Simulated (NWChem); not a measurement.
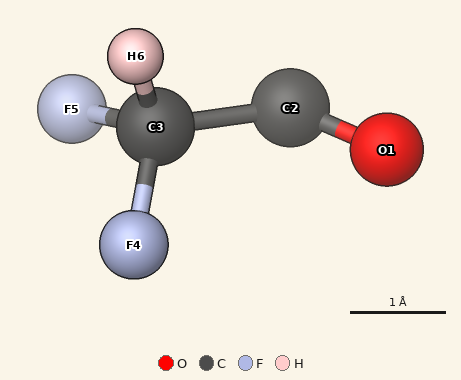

The structure as given in the input (ball-and-stick view, seen at a tilt; atoms are numbered from 1 in the order of the input). Bond lengths as drawn: C–C 1.51 Å, C–F 1.34 to 1.36 Å, C–H 1.11 Å and C–O 1.18 Å.

# Energy and gradient calculation of C₂HF₂O (part 1 of 3)

The run: energy and gradient calculation of C₂HF₂O, multiplicity 2. Method and program: HF/def2-SVP, UHF (NWChem 7.3.0).

The geometry comes from this level: GFN2-xTB.

**The input**
```
start a
title "C2HF2O hf"
memory stack 880 mb heap 220 mb global 1100 mb
geometry units angstrom noautosym nocenter noautoz
   O     0.874420   -1.726950    0.579190
   C     0.910850   -0.610640    0.202210
   C    -0.196900    0.371530   -0.083060
   F    -1.316320   -0.218130   -0.568970
   F     0.178190    1.291610   -0.988950
   H    -0.450240    0.892590    0.859590
end
basis spherical bse
   * library def2-SVP
end
scf
   doublet
   uhf
   thresh 1e-08
   maxiter 80
end
task scf gradient
```

Run as:
```bash
nwchem a.nw > a.out
```

**Output**
```
Northwest Computational Chemistry Package (NWChem) 7.3.0
             --------------------------------------------------------

           Job information
           ---------------

    nwchem branch   = 7.3.0
    use scalapack   = T
    input           = a.nw
    prefix          = a.
    data base       = ./a.db
    status          = startup
    nproc           =        1

           Memory information
           ------------------

    heap     =     28835834 doubles =      220.0 Mbytes
    stack    =    115343359 doubles =      880.0 Mbytes
    global   =    144179200 doubles =     1100.0 Mbytes (distinct from heap & stack)
    total    =    288358393 doubles =     2200.0 Mbytes
    verify   = yes
    hardfail = no

           Directory information
           ---------------------

  0 permanent = .
  0 scratch   = .

                                NWChem Input Module
                                -------------------

                                     C2HF2O hf
                                     ---------

 Scaling coordinates for geometry "geometry" by  1.889725989
 (inverse scale =  0.529177249)

                             Geometry "geometry" -> ""
                             -------------------------

 Output coordinates in angstroms (scale by  1.889725989 to convert to a.u.)

  No.       Tag          Charge          X              Y              Z
 ---- ---------------- ---------- -------------- -------------- --------------
    1 O                    8.0000     0.87442000    -1.72695000     0.57919000
    2 C                    6.0000     0.91085000    -0.61064000     0.20221000
    3 C                    6.0000    -0.19690000     0.37153000    -0.08306000
    4 F                    9.0000    -1.31632000    -0.21813000    -0.56897000
    5 F                    9.0000     0.17819000     1.29161000    -0.98895000
    6 H                    1.0000    -0.45024000     0.89259000     0.85959000

      Atomic Mass
      -----------

      O                 15.994910
      C                 12.000000
      F                 18.998400
      H                  1.007825

 Effective nuclear repulsion energy (a.u.)     165.4372105313

            Nuclear Dipole moment (a.u.)
            ----------------------------
        X                 Y               Z
 ---------------- ---------------- ----------------
     1.1067180252    -8.8748146465   -14.7649393748

            XYZ format geometry
            -------------------
     6
 geometry
 O                     0.87442000    -1.72695000     0.57919000
 C                     0.91085000    -0.61064000     0.20221000
 C                    -0.19690000     0.37153000    -0.08306000
 F                    -1.31632000    -0.21813000    -0.56897000
 F                     0.17819000     1.29161000    -0.98895000
 H                    -0.45024000     0.89259000     0.85959000

 ==============================================================================
                                internuclear distances
 ------------------------------------------------------------------------------
       center one      |      center two      | atomic units |  angstroms
 ------------------------------------------------------------------------------
    2 C                |   1 O                |     2.22762  |     1.17881
    3 C                |   2 C                |     2.84913  |     1.50770
    4 F                |   3 C                |     2.56119  |     1.35533
    5 F                |   3 C                |     2.54087  |     1.34457
    6 H                |   3 C                |     2.09092  |     1.10647
 ------------------------------------------------------------------------------
                         number of included internuclear distances:          5
 ==============================================================================

 ==============================================================================
                                 internuclear angles
 ------------------------------------------------------------------------------
        center 1       |       center 2       |       center 3       |  degrees
 ------------------------------------------------------------------------------
    1 O                |   2 C                |   3 C                |   130.90
    2 C                |   3 C                |   4 F                |   113.03
    2 C                |   3 C                |   5 F                |   111.61
    2 C                |   3 C                |   6 H                |   108.29
    4 F                |   3 C                |   5 F                |   106.65
    4 F                |   3 C                |   6 H                |   108.74
    5 F                |   3 C                |   6 H                |   108.40
 ------------------------------------------------------------------------------
                            number of included internuclear angles:          7
 ==============================================================================

 Summary of "ao basis" -> "" (spherical)
 ------------------------------------------------------------------------------
       Tag                 Description            Shells   Functions and Types
 ---------------- ------------------------------  ------  ---------------------
 *                          def2-SVP                  on all atoms

                      Basis "ao basis" -> "ao basis" (spherical)
                      -----
  [basis functions not shown]

 Summary of "ao basis" -> "ao basis" (spherical)
 ------------------------------------------------------------------------------
       Tag                 Description            Shells   Functions and Types
 ---------------- ------------------------------  ------  ---------------------
 O                          def2-SVP                 6       14   3s2p1d
 C                          def2-SVP                 6       14   3s2p1d
 F                          def2-SVP                 6       14   3s2p1d
 H                          def2-SVP                 3        5   2s1p

                                 NWChem SCF Module
                                 -----------------

                                     C2HF2O hf

  ao basis        = "ao basis"
  functions       =    75
  atoms           =     6
  alpha electrons =    20
  beta  electrons =    19
  charge          =   0.00
  wavefunction    = UHF
  input vectors   = atomic
  output vectors  = ./a.movecs
  use symmetry    = F
  symmetry adapt  = F

 Summary of "ao basis" -> "ao basis" (spherical)
 ------------------------------------------------------------------------------
       Tag                 Description            Shells   Functions and Types
 ---------------- ------------------------------  ------  ---------------------
 O                          def2-SVP                 6       14   3s2p1d
 C                          def2-SVP                 6       14   3s2p1d
 F                          def2-SVP                 6       14   3s2p1d
 H                          def2-SVP                 3        5   2s1p

 Forming initial guess at       0.1s

      Superposition of Atomic Density Guess
      -------------------------------------

 Sum of atomic energies:        -349.02507667

      Non-variational initial energy
      ------------------------------

 Total energy =    -350.603356
 1-e energy   =    -811.565654
 2-e energy   =     295.525088
 HOMO         =      -0.106353
 LUMO         =      -0.010873

 Starting SCF solution at       0.2s

 ----------------------------------------------
         Quadratically convergent UHF

 Convergence threshold     :          1.000E-08
 Maximum no. of iterations :           80
 Integral*density screening:          1.000E-10
 ----------------------------------------------

              iter       energy          gnorm     gmax       time
             ----- ------------------- --------- --------- --------
                 1     -349.5520757318  1.15D+00  1.51D-01      0.5
                 2     -349.6900771083  3.19D-01  4.47D-02      1.2
                 3     -349.7106844442  1.96D-02  5.01D-03      2.3
                 4     -349.7110195197  1.66D-03  4.31D-04      5.0
                 5     -349.7110215350  1.26D-05  4.12D-06      9.2
  ga_iter_lsolve: convergence stagnant ... aborting solve
                 6     -349.7110215352  9.33D-09  3.76D-09     14.3

       Final UHF  results
       ------------------

         Total SCF energy =   -349.711021535168
      One electron energy =   -812.007326400568
      Two electron energy =    296.859094334115
 Nuclear repulsion energy =    165.437210531285

                       Sz =      0.5000
                 Sz(Sz+1) =      0.7500
                      S^2 =      0.7678

        Time for solution =     14.1s

          Final alpha eigenvalues
          -----------------------

              1
    1  -26.3343
    2  -26.3319
    3  -20.6397
    4  -11.4621
    5  -11.3826
    6   -1.6763
    7   -1.6061
    8   -1.4660
    9   -1.0482
   10   -0.8672
   11   -0.8165
   12   -0.7978
   13   -0.7617
   14   -0.7036
   15   -0.6882
   16   -0.6713
   17   -0.6559
   18   -0.6107
   19   -0.5778
   20   -0.4102
   21    0.0901
   22    0.1849
   23    0.2637
   24    0.3823
   25    0.4127
   26    0.4543
   27    0.5697
   28    0.6226
   29    0.6598
   30    0.6851

          Final beta eigenvalues
          ----------------------

              1
    1  -26.3348
    2  -26.3299
    3  -20.6293
    4  -11.4560
    5  -11.3602
    6   -1.6737
    7   -1.6034
    8   -1.4413
    9   -1.0184
   10   -0.8437
   11   -0.8133
   12   -0.7887
   13   -0.7338
   14   -0.6942
   15   -0.6689
   16   -0.6584
   17   -0.6057
   18   -0.5801
   19   -0.5472
   20    0.0833
   21    0.1143
   22    0.1916
   23    0.2772
   24    0.3952
   25    0.4347
   26    0.4870
   27    0.6056
   28    0.6600
   29    0.6918
   30    0.7057

                    UHF Final Alpha Molecular Orbital Analysis
                    ------------------------------------------

 Vector    8  Occ=1.000000D+00  E=-1.465954D+00
              MO Center=  8.7D-01, -1.4D+00,  4.7D-01, r^2= 5.1D-01
   Bfn.  Coefficient  Atom+Function         Bfn.  Coefficient  Atom+Function
  ----- ------------  ---------------      ----- ------------  ---------------
     2      0.522924  1 O  s                 16      0.286264  2 C  s
     3      0.274907  1 O  s                  1      0.262479  1 O  s
    19     -0.179534  2 C  py

 Vector    9  Occ=1.000000D+00  E=-1.048191D+00
              MO Center=  3.5D-02,  1.4D-01, -8.2D-02, r^2= 1.7D+00
   Bfn.  Coefficient  Atom+Function         Bfn.  Coefficient  Atom+Function
  ----- ------------  ---------------      ----- ------------  ---------------
    30      0.460418  3 C  s                 16      0.258925  2 C  s
    29     -0.204775  3 C  s                 19      0.160457  2 C  py
    58     -0.159760  5 F  s                 44     -0.153786  4 F  s

 Vector   10  Occ=1.000000D+00  E=-8.671807D-01
              MO Center= -1.2D-01,  1.7D-01, -3.1D-01, r^2= 2.3D+00
   Bfn.  Coefficient  Atom+Function         Bfn.  Coefficient  Atom+Function
  ----- ------------  ---------------      ----- ------------  ---------------
    16      0.288375  2 C  s                 47      0.256432  4 F  py
    60     -0.241694  5 F  px                32      0.217802  3 C  px
    33     -0.203147  3 C  py                62      0.168185  5 F  pz
    30     -0.161007  3 C  s                 50     -0.160604  4 F  py
     2     -0.152239  1 O  s                 63      0.150903  5 F  px
```

Timing: the NWChem run behind this (6 atoms in its input) needed 17 s (wall time) on one thread of Intel Xeon at 2.6 GHz (Ice Lake). The host was shared, so the time is rough.
